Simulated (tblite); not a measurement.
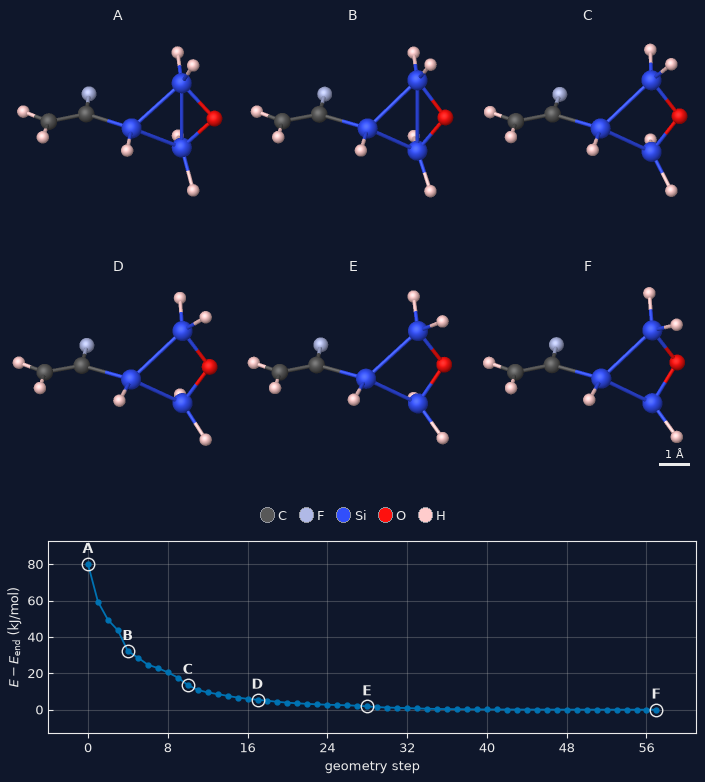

Frames of a relaxation of C2H7FOSi3, marked on the history of the run. A ball-and-stick model, seen at a tilt.

Theory: GFN2-xTB geometry optimisation, gas phase in tblite. 

Describe the path.

The largest moves after the best rigid fit, 0.53 Å, are those of H atoms. By element the largest moves are H 0.53 Å, O 0.53 Å, Si 0.16 Å, C 0.14 Å, F 0.09 Å. Among the contacts that change: Si–Si 2.501 → 2.819 Å, Si–Si 2.262 → 2.353 Å, C–Si 1.806 → 1.894 Å, H–Si 1.490 → 1.461 Å. Bond angles that change, for instance: Si–O–Si 96.5° → 116.0°, C–Si–H 116.5° → 103.4°, Si–Si–Si 66.9° → 73.6°. Among other motions, torsion angles change about O–Si by about 25°, O–Si by about 25°, Si–Si by about 20°. The energy falls by 80.1 kJ/mol in 57 geometry steps. From step 0 to 4: the O atom moves most (0.15 Å), energy −47.9 kJ/mol. From step 4 to 10: H atoms move most (0.20 Å), energy −18.6 kJ/mol. From step 10 to 17: H atoms move most (0.16 Å), energy −8.20 kJ/mol. From step 17 to 28: O and H atoms move most (0.16 Å), energy −3.64 kJ/mol. From step 28 to 57: the O atom moves most (0.16 Å), energy −1.80 kJ/mol.

The GFN2-xTB geometry optimisation behind this (14 atoms in its input) took 0.47 s (wall time) on one thread of Arm Neoverse V1, with a peak memory of 0.17 GiB. The host was shared, so the time is rough.
